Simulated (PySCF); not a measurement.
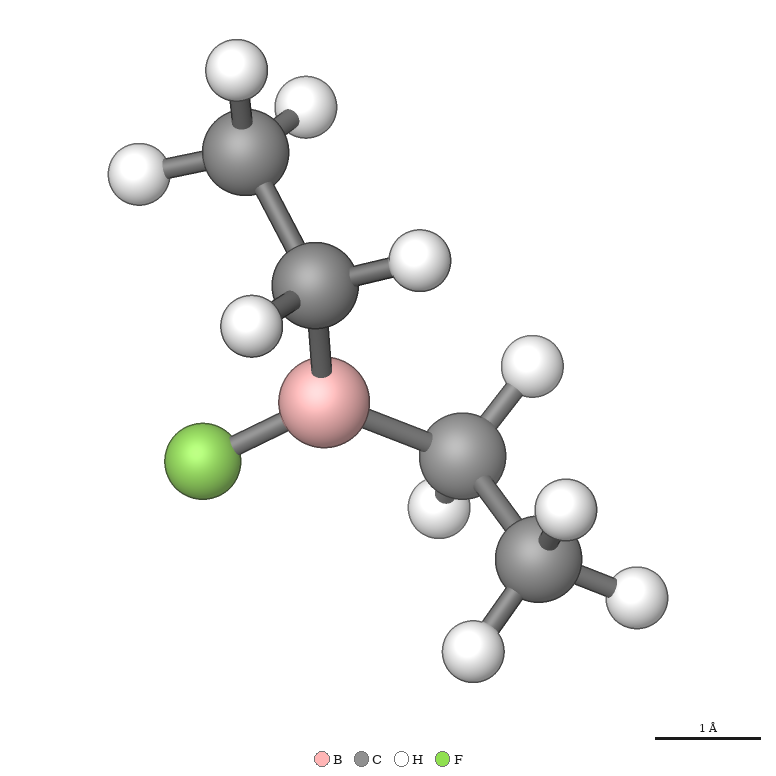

The picture comes from a calculation with PySCF.

Rendered structure (ball-and-stick style).

Count the atoms of each element.

C₄H₁₀BF, 16 atoms: 4 carbon, 10 hydrogen, 1 boron and 1 fluorine.

What is its SMILES?

CCB(F)CC

What is the point group of this geometry?

C1.

Describe its rings.

It has no ring.

How many bonds of each kind are drawn?

10 C–H, 2 C–C, 2 C–B, 1 B–F.

Timing: the PBE0-D3(BJ)/def2-SVP geometry optimisation behind this (16 atoms in its input) took 3.6 min on one thread of Arm Neoverse N1, with a peak memory of 0.54 GiB. The host was shared, so the time is rough.
